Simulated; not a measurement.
# BGaH4 (SMILES [BH2][GaH2]): what the fields show

Input

```
crystal:
  periodic: [false, false, false]
  atoms:
    - {symbol: B, position_ang: [-1.546246, 2.634430, -0.871626]}
    - {symbol: Ga, position_ang: [-1.432490, 1.140517, 0.551952]}
    - {symbol: H, position_ang: [-2.472425, 3.414304, -0.915562]}
    - {symbol: H, position_ang: [-0.691270, 2.786594, -1.716494]}
    - {symbol: H, position_ang: [-0.729507, 1.358702, 1.947580]}
    - {symbol: H, position_ang: [-2.042735, -0.295227, 0.315532]}
basis:
  gaussian:
    orbitals: def2-TZVPD
hamiltonian:
  xc: {name: PBE0}
output: {forces: true, orbitals: {seedname: orbitals}}
```

Launched as:

```sh
dft run input.yaml --threads 1 --pin off --max-ram 2610MiB --events-out events.jsonl --progress --plain --runs-dir runs
```

Geometry: PBE0-D3(BJ)/def2-SVP.

Method: isolated molecule in a Gaussian basis; Kohn-Sham density functional theory, functional PBE0.

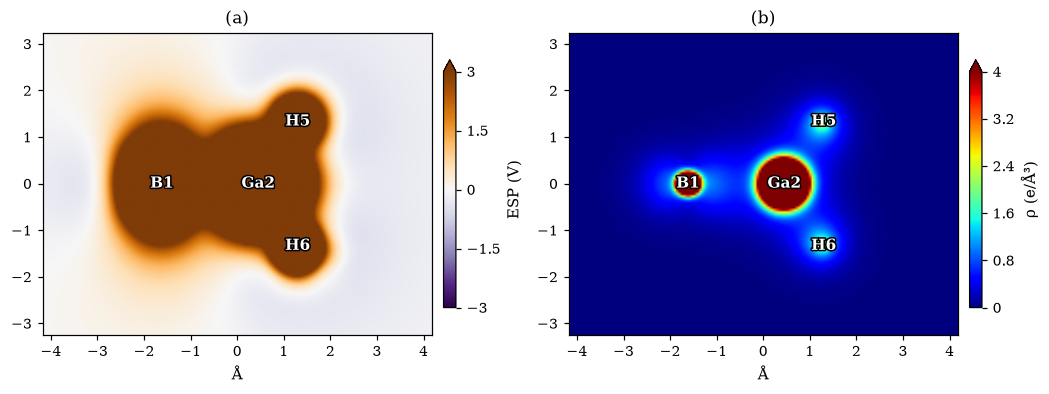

Figure 1. (a) electrostatic potential; (b) total electron density on the plane of atoms B1, Ga2 and H6.

**What does the map show?**

- Atoms in the plane: B, Ga and H.
- Ga–B (2.07 Å): ρ at the midpoint is about 0.7 e/Å³.
- Ga–H (1.58 Å): the density is about 0.96 e/Å³ at the midpoint.
- In this plane, outside the dense part of the molecule, the potential is most negative (−0.4 V) near H5 and H6.

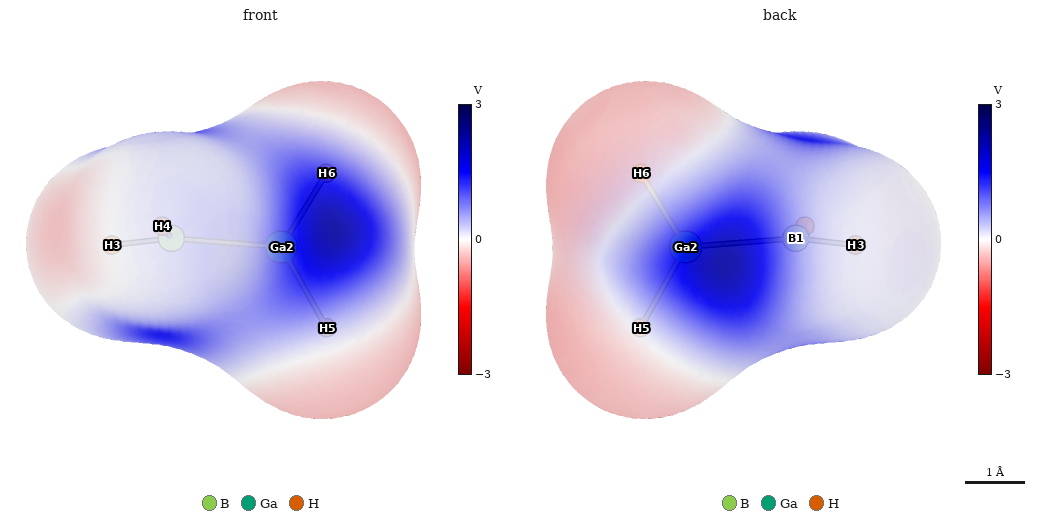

Figure 2. The molecular electrostatic potential painted on the density surface at 0.001 e/bohr³, seen from the front and from behind; red is negative and blue positive.

**Which sites attract a positive test charge, and which a negative one?**

A positive charge is drawn to the negative regions and a negative charge to the positive ones. The most negative region (about −0.4 V, or −9 kcal/mol for a unit charge) lies over H5 and H6, the most positive (about +2.2 V, or +51 kcal/mol for a unit charge) over Ga2.

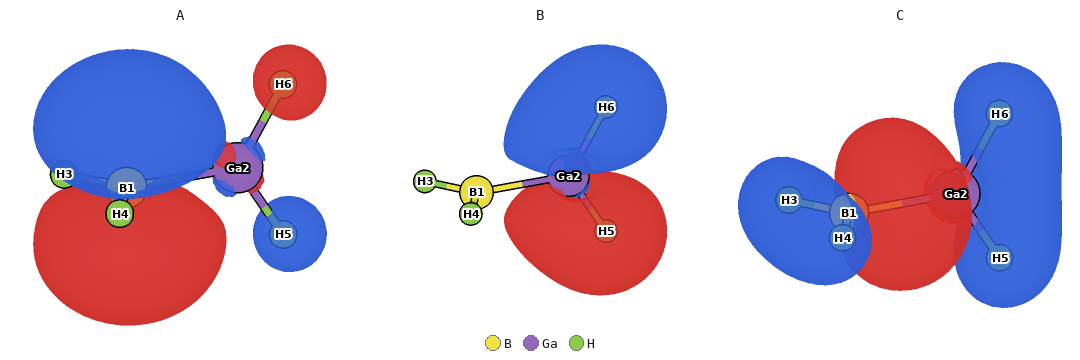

Figure 3. Three frontier orbitals at ±0.08 Å⁻³ᐟ² (blue and red are the two phases), in no order.

**Which picture is the HOMO−1, the HOMO and the LUMO?**

B is the HOMO−1 (−8.44 eV). It lies mainly on Ga2 (about 40 %), H5 (about 30 %) and H6 (about 30 %). C is the HOMO (−7.62 eV). By Hirshfeld shares it lies mainly on B1 (about 35 %), Ga2 (about 35 %), H6 (about 10 %) and H5 (about 10 %). A is the LUMO (−2.24 eV). Its weight (Hirshfeld) is mainly on B1 (about 65 %), Ga2 (about 15 %), H3 (about 5 %) and H4 (about 5 %).

**What is the HOMO–LUMO gap?**

5.38 eV between the orbital energies.

Timing: the run behind this (6 atoms in its input) needed 2 s of wall time on one thread of Intel Xeon 6975P-C (Granite Rapids). The host was shared, and the program was a development build.
